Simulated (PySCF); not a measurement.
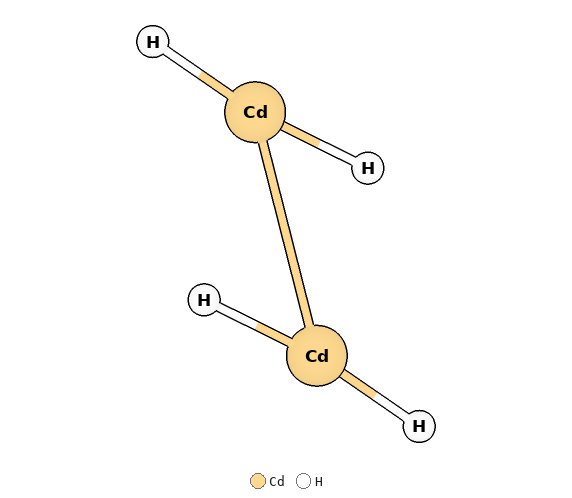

Harmonic vibrations computed with RKS-based PBE, Cd def2-SVP with ECP28, H def2-SVP; scalar-relativistic core potentials; density fitting (PySCF 2.14.0) at a stationary point of the same level.

How many imaginary frequencies does it have?

A minimum: no imaginary frequency, and the lowest mode lies at 61 cm⁻¹.

List the wavenumbers.

12 modes: 61, 174, 280, 318, 563, 565, 628, 743, 1613, 1635, 1793, 1796 cm⁻¹.

Cost: the PySCF run behind this (6 atoms in its input) took 2 min on 2 threads of Intel Xeon Platinum 8259CL (Skylake/Cascade Lake). The host was shared with other jobs, which can slow a run.
